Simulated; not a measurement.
## TaSe2 (1T sheet): Hubbard U and Hund's J by constrained RPA

How strongly is the local Coulomb interaction screened in TaSe2 (1T sheet)?

Calculated with an electronic-structure code; non-magnetic PBE, then constrained RPA, plane waves, PAW.

**1. Starting point**

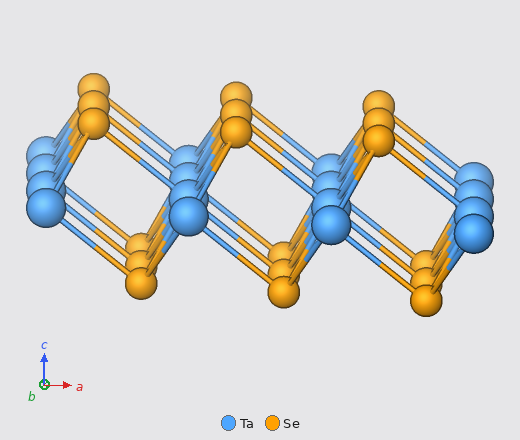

The starting structure, seen nearly edge on (tantalum blue, selenium orange). 3×3×1 cells are drawn. Some periodic images of atoms are drawn too.

The cell holds 3 atoms: 1 Ta and 2 Se. Its edges and angles: a = 3.530 Å, b = 3.530 Å, c = 29.947 Å, α = 90.0°, β = 90.0°, γ = 120.0°. Vacuum lies along c.

The structure was relaxed with PBE. The structure was generated from a model, not taken from a measurement. At the settings of the band run the largest force is still 0.11 eV/Å. The runs that relaxed it are not among those shown. The program's search for lower electronic states was switched off, so nothing shows that the state found is the lowest. Spin-orbit coupling is left out unless a step names it. The default PAW set here is soft_2. Its files were made with PBE. The Coulomb interaction is cut off across the vacuum.

**2. PBE bands and orbital weights**

This step: DFT, PBE, plane waves, PAW.

File input.yaml:

```yaml
crystal:
  lattice:
    - [0.0, 2.49599539, 2.49599539]
    - [2.49599539, -2.49599539, 0.0]
    - [17.28985399, 17.28985399, -17.28985399]
  atoms:
    - { symbol: Ta, position: [0.0, 0.0, 0.3184544851] }
    - { symbol: Se, position: [0.3333333333, 0.6666666667, 0.3729019953] }
    - { symbol: Se, position: [0.6666666667, 0.3333333333, 0.2640069748] }
  periodic: [true, true, false]
kpoints:
  mp_grid: { grid: [12, 12, 1] }
  band_path:
    path:
      - [0.0, 0.0, 0.0]
      - [0.5, 0.0, 0.0]
      - [0.33333333, 0.33333333, 0.0]
      - [0.0, 0.0, 0.0]
    npoints: 10
hamiltonian:
  xc: pbe
scf:
  occupations: { method: gaussian, width: 0.08 }
  n_extra_bands: 19
  max_iter: 150
  lower_state_search: "off"
output:
  eigenvalues: true
  forces: true
  stress: true
  fatbands: true
  write_density: true
  write_potential: true
  elf: true
  volumetric_format: npy
```

Launch:

```sh
$ dft run input.yaml --threads 4 --pin off --max-ram 14745MiB --backend cpu --events-out ev --progress --plain --runs-dir out
```

Numbers of over 12 decimals in the logs are rounded to 6 here.

Log:

```text
scf.n_extra_bands = 19 over 23 filled bands (N_el = 45.0): the run solves 42 bands
Engine: dft, aarch64-unknown-linux-gnu
Pseudopotentials: kind: paw
Pseudopotential: Ta, paw, valence charge 13, recommended cutoff 420 eV (normal), Ta.paw
Pseudopotential: Se, paw, valence charge 16, recommended cutoff 420 eV (normal), Se.paw
Functional definition: PBE
  parameter kappa = 0.804
  parameter beta = 0.066725
  exchange = pbe_x(kappa = kappa, mu = beta*pi^2/3)
  correlation = pbe_c(beta = beta)
Crystal: 3 atoms, lattice volume = 323.147 Å³
Basis set: ecut = 420 eV, 6299 PW (Γ), exchange–correlation on 48×48×432 points (8 copies of the dense FFT grid, shifted against one another)
Bands: 42, of which v1, the nominal top of the filled ones, is band 23 counted from 1 (22 counted from 0)
Symmetry: 12 space group operations
Space group: P-3m1 (ITA 164), of the structure as read, at distance tolerance 6.9e-5 Å
k-points: 19 of 144
Non-local potential: Ta, projectors of the file, l = 0: 3, l = 1: 2, l = 2: 2, l = 3: 1
Non-local potential: Se, projectors of the file, l = 0: 2, l = 1: 2, l = 2: 3, l = 3: 1
PAW form: soft (Blöchl's): semilocal exchange-correlation on the pseudo side does not see the compensation charge
PAW one-centre angular grid: Ta, 590 points (default); XC on 64 Gauss nodes
PAW one-centre angular grid: Se, 590 points (default); XC on 64 Gauss nodes
Initial density: superposition of atomic densities (neutral atoms: chi_scale 0, normalization atom), corrected by the library's trained network
Initial wavefunctions: pseudopotential atomic-orbital guess
Functional: x = pbe(κ = 0.804, μ = 0.219515), c = pbe(β = 0.066725)
SCF iter   1: F=—  HF=-20872.794180 eV  |F-HF|=—  |Δ(HF+E_count)|=         —  Δρ=9.31e-4  dr2=3.45e-3  ethr=1.77e-3  ⟨swp⟩=10.9  Hψ=5302  notcnv=0  defer=140
preconditioner: auto → LDOS  [insulator: Δε(μ)=0.105 eV  Ē_g=12.756 eV  σ=0.080 eV  W_gap=0.60  n_scr=18 (ndim 8)  ℏωp=8.5 eV  f_vac=0.768  D(μ)=1.48/eV (n_scr^D=8)  ε∞_Penn≈1.4  β→1.0]
SCF iter   2: F=—  HF=-20872.790831 eV  |F-HF|=—  |Δ(HF+E_count)|=   3.35e-3  Δρ=2.91e-4  dr2=2.67e-4  ethr=7.67e-6  ⟨swp⟩=4.0  Hψ=1711  notcnv=0  defer=265
SCF iter   3: F=—  HF=-20872.790876 eV  |F-HF|=—  |Δ(HF+E_count)|=   4.53e-5  Δρ=1.06e-4  dr2=1.20e-4  ethr=5.94e-7  ⟨swp⟩=3.4  Hψ=1168  notcnv=0  defer=265
SCF iter   4: F=—  HF=-20872.790857 eV  |F-HF|=—  |Δ(HF+E_count)|=   1.95e-5  Δρ=2.43e-5  dr2=2.00e-6  ethr=2.67e-7  ⟨swp⟩=3.3  Hψ=876  notcnv=0  defer=265
SCF iter   5: F=—  HF=-20872.790939 eV  |F-HF|=—  |Δ(HF+E_count)|=   8.29e-5  Δρ=7.14e-6  dr2=2.41e-7  ethr=4.45e-9  ⟨swp⟩=3.8  Hψ=1250  notcnv=0  defer=265
SCF iter   6: F=-20872.790940 eV  HF=-20872.790940 eV  |F-HF|=2.87e-8  |Δ(HF+E_count)|=   1.29e-7  Δρ=1.89e-6  dr2=2.07e-8  ethr=2.22e-10  ⟨swp⟩=31.3  Hψ=9518  notcnv=0
SCF 1 converged in 6 iterations: F = -20872.790940 eV  dr2 = 2.07e-8
  greatest PAW one-centre occupation: 1.000 electrons in one spin orbital (limit 2), on the Se atom at site 2 (counted from 0), in its partial waves of l = 2
NSCF: frozen V_eff on 31 k-points
WARN: The input density's exchange-correlation potential varies sharply where the density is thin. Do not read a vacuum level from v_tot or v_xc, or from such a field of the output density. On a cell that repeats whose density bears no net charge and no dipole along the vacuum's axis use v_es (v_loc + v_h of the components); under efield.dipole_correction with no amplitude use v_es + v_field, which holds any external [...]
SCF converged after 6 iterations
Free energy (F): -20872.790940 eV
Harris-Foulkes:  -20872.790940 eV  (|F-HF|=2.87e-8)
Internal energy: -20872.786236 eV  (E = F + TS)
E sigma→0 (E₀):  -20872.788588 eV
Entropy (-TS):   -0.004704 eV (-1.568 meV/atom)
Fermi energy:    -4.645311 eV
--- Per-component energies (eV) ---
  E_band       = -1613.155302
  E_kinetic    = 601.769447
  E_local      = -104041.093461  (includes V_loc(G=0)·N_el)
  E_nonlocal   = -1177.526116
  E_hartree    = 51539.316069
  E_xc         = -426.781312
  E_vxc        = -400.230774  (∫ρ·V_xc dr)
  E_paw        = -12218.895043  (= ΣΔE_a)
  E_vpaw       = 325.283311  (= ΣTr[D̂ρ^β])
  E_aug_tail   = -0.001032  (compensation charges beyond the density's cutoff)
  E_ewald      = 44850.425213
  E_smearing   = -0.004704  (= −TS)
  E_closure    = -0.000000  (closes the sum)
  Σ components = -20872.790940   (vs F -20872.790940, Δ=0.00e0)
--- Forces (eV/Å), atoms counted from 1 ---
  atom   1  Ta     0.00000000     0.00000000     0.00000000
  atom   2  Se     0.06401424     0.06401424    -0.06401424
  atom   3  Se    -0.06401424    -0.06401424     0.06401424
  max |Σ_I F_I| component: 1.39e-17 eV/Å
--- 2D stress c σ (N/m, compression-positive) ---
       -0.322236       0.161118      -0.161118
        0.161118      -0.322236      -0.161118
       -0.161118      -0.161118      -0.322236
  P = ½ c Tr σ = -0.4834 N/m
--- Band table (eV; the first three rows and the last of 19) ---
  k-point 0: bands = [... 19 lower, -7.0326, -4.9250, -4.9250, -4.5644, -4.5644, -4.4304, -0.9367 (-0.9371°), -0.7715 (-0.7715°), ... 15 higher]
  k-point 1: bands = [... 19 lower, -6.7539, -5.8669, -5.4337, -4.5647, -4.0535, -3.9862, -1.2612 (-1.2612°), -0.8245 (-0.8245°), ... 15 higher]
  k-point 2: bands = [... 19 lower, -7.2043, -6.4760, -5.9684, -4.7932, -3.5699, -3.5197, -1.7501, -0.8784 (-0.8784°), ... 15 higher]
  k-point 18: bands = [... 19 lower, -7.9905, -7.9905, -7.9485, -3.4995, -3.2109, -3.2109, -0.7901, -0.7901, ... 15 higher]
  ° read free of the cell's end (the report's vacuum.weakly_bound_levels)
```

It took 11 s on 4 threads of Arm Neoverse V1, shared host; peak memory 0.77 GiB.

The electronic bands at the labelled points (eV, zero at the Fermi level):

| point | band 19 | band 20 | band 21 | band 22 | band 23 | band 24 | band 25 | band 26 |
| --- | --- | --- | --- | --- | --- | --- | --- | --- |
| Γ | -3.27 | -2.39 | -0.28 | -0.28 | 0.08 | 0.08 | 0.21 | 3.71 |
| M | -3.96 | -3.38 | -2.65 | -1.64 | -1.03 | 1.97 | 2.44 | 4.03 |
| K | -4.84 | -3.35 | -3.35 | -3.30 | 1.15 | 1.43 | 1.43 | 3.86 |
| Γ | -3.27 | -2.39 | -0.28 | -0.28 | 0.08 | 0.08 | 0.21 | 3.71 |

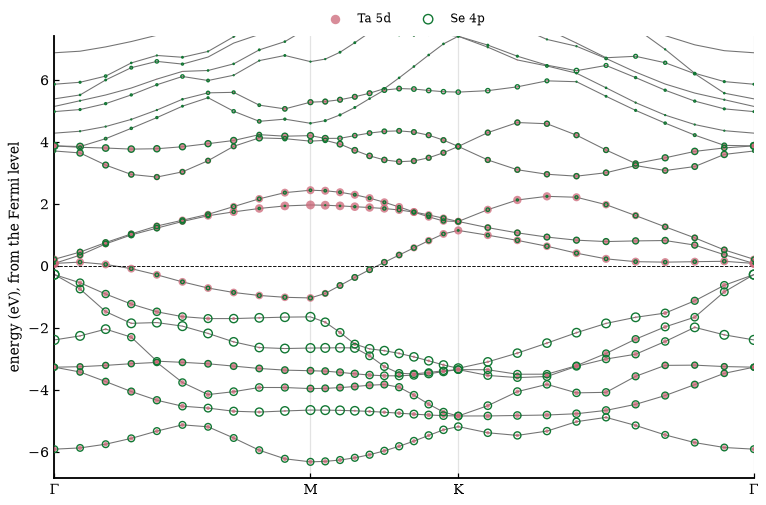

Electronic bands along the path; dots are coloured as in the legend, and their area grows with the weight.

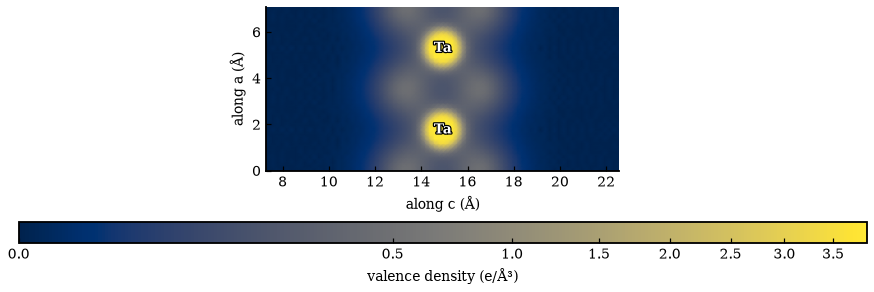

Valence density in the ca plane at fractional y = 0.000, with atoms of Ta within 0.2 Å of it. It is the smooth field of the valence electrons, not physical close to the nuclei. The map starts off the cell's origin, so that atoms lie inside it. The colour scale is stretched toward low values. The far vacuum is left out of the map.

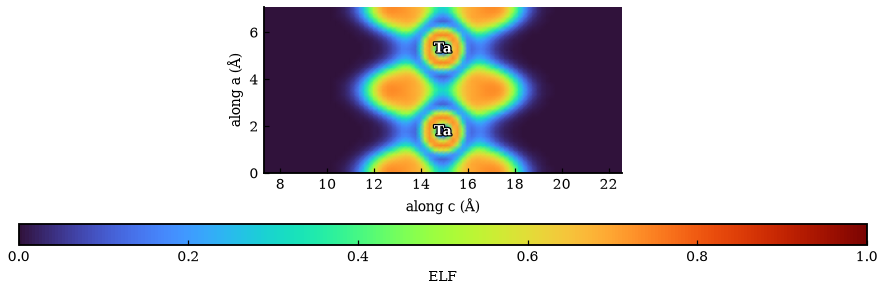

ELF in the ca plane at fractional y = 0.000, with atoms of Ta within 0.2 Å of it. It is the smooth field of the valence electrons, not physical close to the nuclei. The map starts off the cell's origin, so that atoms lie inside it. The far vacuum is left out of the map.

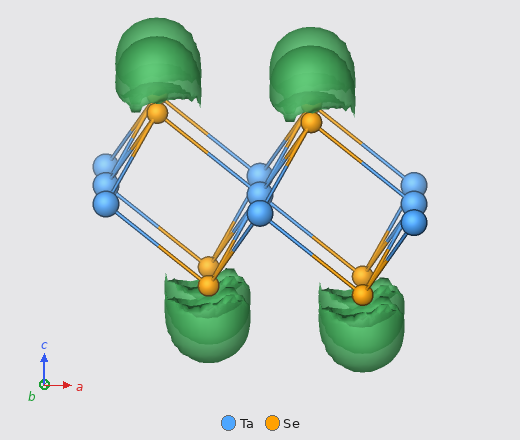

Surface of ELF = 0.8. 2×2×1 cells are drawn.

**3. Constrained RPA: Ta t2g, bands v1 to c2, 6×6×1 mesh, medium accuracy**

Constrained RPA screens the interaction with every transition except those inside the target bands, which a later many-body model would treat itself.

This step: constrained RPA on PBE, plane waves, PAW.

input.yaml, the sections that differ from step 2:

```yaml
kpoints:
  mp_grid: { grid: [12, 12, 1] }
output:
  crpa:
    kmesh: [6, 6, 1]
    target_bands: [v1, c2]
    projections: [{ species: Ta, l: d, shell: 5, orbitals: [dxz, dyz, dxy] }]
  local_orbitals:
    kmesh: [12, 12, 1]
    orbitals: [{ species: Ta, l: d, shell: 5, orbitals: [dxz, dyz, dxy] }]
    window: { bands: [v1, c2] }
    seedname: lo
# crystal, hamiltonian, scf: as in step 2
```

Log:

```text
[...]
Crystal: 3 atoms, lattice volume = 323.147 Å³
Basis set: ecut = 420 eV, 6299 PW (Γ)
Bands: 42, of which v1, the nominal top of the filled ones, is band 23 counted from 1 (22 counted from 0)
Symmetry: 12 space group operations
[...]
k-points: 19 of 144
[...]
SCF iter   1: F=—  HF=-20872.794254 eV  |F-HF|=—  |Δ(HF+E_count)|=         —  Δρ=9.31e-4  dr2=3.45e-3  ethr=1.77e-3  ⟨swp⟩=10.9  Hψ=5302  notcnv=0  defer=140
[...]
SCF iter   6: F=-20872.790951 eV  HF=-20872.790951 eV  |F-HF|=1.47e-9  |Δ(HF+E_count)|=   6.93e-8  Δρ=1.88e-6  dr2=2.07e-8  ethr=2.22e-10  ⟨swp⟩=20.2  Hψ=6265  notcnv=0
SCF 1 converged in 6 iterations: F = -20872.790951 eV  dr2 = 2.07e-8
[...]
NSCF: frozen V_eff on 22 k-points
[...]
cRPA screening: q 1/36
cRPA screening: q 2/36
cRPA screening: q 8/36 (q-point 3)
cRPA screening: q 14/36 (q-point 4)
cRPA screening: q 17/36 (q-point 8)
cRPA screening: q 23/36 (q-point 9)
cRPA screening: q 35/36 (q-point 15)
SCF converged after 6 iterations
Free energy (F): -20872.790951 eV
[...]
Internal energy: -20872.786246 eV  (E = F + TS)
E sigma→0 (E₀):  -20872.788599 eV
Entropy (-TS):   -0.004704 eV (-1.568 meV/atom)
Fermi energy:    -4.645214 eV
[...]
--- Band table (eV; the first three rows and the last of 19) ---
  k-point 0: bands = [... 19 lower, -7.0325, -4.9249, -4.9249, -4.5643, -4.5643, -4.4303, -0.9351, -0.7714, ... 15 higher]
  k-point 1: bands = [... 19 lower, -6.7538, -5.8668, -5.4336, -4.5646, -4.0534, -3.9861, -1.2609, -0.8244, ... 15 higher]
  k-point 2: bands = [... 19 lower, -7.2042, -6.4759, -5.9683, -4.7931, -3.5698, -3.5196, -1.7498, -0.8783, ... 15 higher]
  k-point 18: bands = [... 19 lower, -7.9904, -7.9904, -7.9484, -3.4994, -3.2108, -3.2108, -0.7900, -0.7900, ... 15 higher]
  the weakly bound empty levels are not read free of the cell's end (no_gap_told)
--- cRPA (band scheme, projected local orbitals): target bands 23..25 (1-based), 3 Wannier function(s), 6×6×1 mesh, 50 bands' worth read of 55 solved, ecut_chi 136.0 eV, v(q+G=0) probe_charge, pair densities all_electron ---
  bands read: the sum over 50 bands ends inside a degenerate multiplet in 2 slots, whose members it reads at an even weight; the widest, k=14: bands 50 to 51 (counted from 1) at 1/2 each
  χ-basis size per q: N_G = 1150..1178
  window electrons = 1.0000, filled by tetrahedron_uncorrected; constrained ε̄⁻¹(q = 0, 0) head = 0.297392; min gauge Gram eig = 0.5042
  Kanamori averages over each shell's own Wannier functions (sites counted from 0, functions from 1):
    Site 0, 5D, 3 of 5 d orbitals (Wannier functions 1, 2, 3; wannier90's mr 2, 3, 5):
      screened: U = 1.6004 eV, U' = 1.1462 eV, J = 0.2068 eV
      screened, to within: U = 2.0e-3 eV, U' = 2.0e-3 eV, J = 3.5e-4 eV
      bare: V = 8.7790 eV, V' = 8.0809 eV, J = 0.3003 eV
  Hermiticity witness max|P − P†| over intra, direct and exchange elements: 1.42e-14 eV (screened), 2.56e-17 eV (bare)
  Reality witness max|Im| over intra, direct and exchange elements: 7.01e-17 eV (screened), 6.36e-17 eV (bare)
```

Elapsed: 2.7 min, on 4 threads; peak memory 1.9 GiB; 10 min of CPU time.

Numbers from this step:

```yaml
u: 1.600 eV
u_prime_inter_orbital: 1.146 eV
j: 0.2068 eV
bare_v: 8.779 eV
bare_j: 0.3003 eV
stated_bound_on_u: 0.001907 eV
u_over_bare_v: 0.1823
electrons_in_the_window: 1.0000
head_of_the_constrained_inverse_dielectric_matrix: 0.2974
least_eigenvalue_of_the_projection_s_overlap: 0.5042
target_functions: 3
bands_in_the_sums: 50
r_m_s_miss_of_the_model_bands: 0.01750 eV
width_of_the_target_bands: 3.476 eV
weight_of_the_projected_orbitals_in_the_window: 0.7453
```

On the Ta t2g shell, screening brings the on-site interaction from 8.8 eV down to U = 1.60 eV.

Kanamori averages over each shell's functions. Crpa shells, by row:

| site | element | shell | orbitals | U (eV) | U' (eV) | J (eV) | bare V (eV) | bare V' (eV) | bare J (eV) | bound on U (eV) |
| --- | --- | --- | --- | --- | --- | --- | --- | --- | --- | --- |
| 1 | Ta | 5D | 3 | 1.6 | 1.146 | 0.2068 | 8.779 | 8.081 | 0.3003 | 0.001907 |

Density-density elements U_iijj, eV. U matrix, by row:

| orbital | Ta1 dxz | Ta1 dyz | Ta1 dxy |
| --- | --- | --- | --- |
| Ta1 dxz | 1.6 | 1.146 | 1.146 |
| Ta1 dyz | 1.146 | 1.6 | 1.146 |
| Ta1 dxy | 1.146 | 1.146 | 1.6 |

Exchange elements U_ijji, eV. J matrix, by row:

| orbital | Ta1 dxz | Ta1 dyz | Ta1 dxy |
| --- | --- | --- | --- |
| Ta1 dxz | - | 0.207 | 0.207 |
| Ta1 dyz | 0.207 | - | 0.207 |
| Ta1 dxy | 0.207 | 0.207 | - |

Projected local orbitals of the target window. Electronic bands along the path, in eV, zero at the Fermi level; # counts the bands kept:

| point | #1 | #2 | #3 |
| --- | --- | --- | --- |
| Γ | 0.08 | 0.08 | 0.21 |
| M | -1.03 | 1.97 | 2.44 |
| K | 1.15 | 1.43 | 1.43 |
| Γ | 0.08 | 0.08 | 0.21 |

The same for Kohn-Sham, solved directly:

| point | #1 | #2 | #3 |
| --- | --- | --- | --- |
| Γ | 0.08 | 0.08 | 0.21 |
| M | -1.03 | 1.97 | 2.44 |
| K | 1.15 | 1.43 | 1.43 |
| Γ | 0.08 | 0.08 | 0.21 |

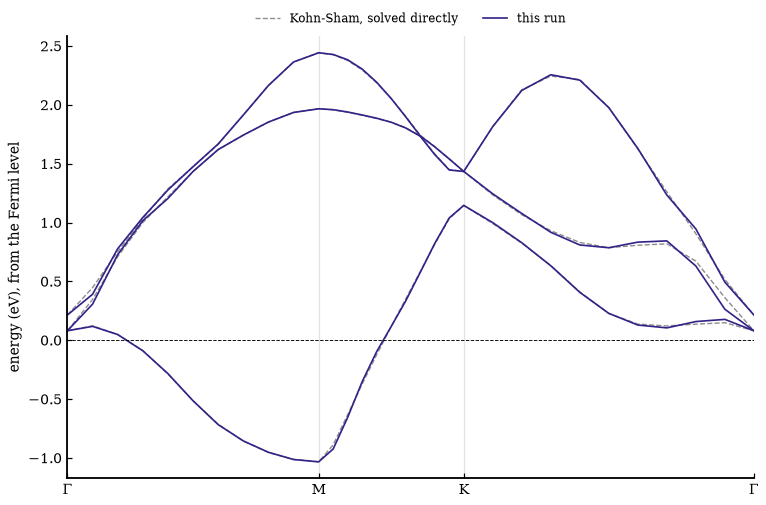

Electronic bands along the path; dashed: Kohn-Sham, solved directly.

Onsite levels, by row:

| orbital | level less Fermi level (eV) |
| --- | --- |
| Ta1 dxz | 1.048 |
| Ta1 dyz | 1.048 |
| Ta1 dxy | 1.048 |

Largest distinct elements between sites. Hoppings, by row:

| from | to | cell | distance (Å) | t (eV) |
| --- | --- | --- | --- | --- |
| Ta1 dxy | Ta1 dxy | 0 1 0 | 3.53 | -0.5989 |
| Ta1 dyz | Ta1 dyz | 0 -1 0 | 3.53 | 0.1463 |
| Ta1 dyz | Ta1 dyz | 2 0 0 | 7.06 | -0.0564 |
| Ta1 dxz | Ta1 dyz | -2 -1 0 | 6.114 | -0.054 |
| Ta1 dxz | Ta1 dxz | -3 -3 0 | 10.59 | -0.0523 |
| Ta1 dyz | Ta1 dxz | 0 -1 0 | 3.53 | 0.0511 |
| Ta1 dxz | Ta1 dxy | 1 -2 0 | 9.339 | -0.0327 |
| Ta1 dxy | Ta1 dxz | 0 1 0 | 3.53 | 0.0288 |
| Ta1 dxz | Ta1 dxz | 4 4 0 | 14.12 | -0.026 |
| Ta1 dxz | Ta1 dxz | -5 -5 0 | 17.65 | -0.0171 |
| Ta1 dxy | Ta1 dxz | -2 0 0 | 7.06 | 0.0166 |
| Ta1 dxy | Ta1 dxy | -2 -1 0 | 6.114 | 0.0147 |

[end of part 1 of 2]

[Paths, hosts, dates, memory and timing lines, banners, echoed tables and standing remarks are left out of the program output.]

[Logs are printed without paths, hosts, clocks, repeated set-up lines and the standing remarks that a program may print on its own settings, such as how far it seeks lower states.]

[Runs of the session that timed out or met a known fault of the program may be left out.]

[Hosts, paths, dates, database ids (printed as entryN), source tags and the programs' standing remarks are cut or masked in the printed files.]
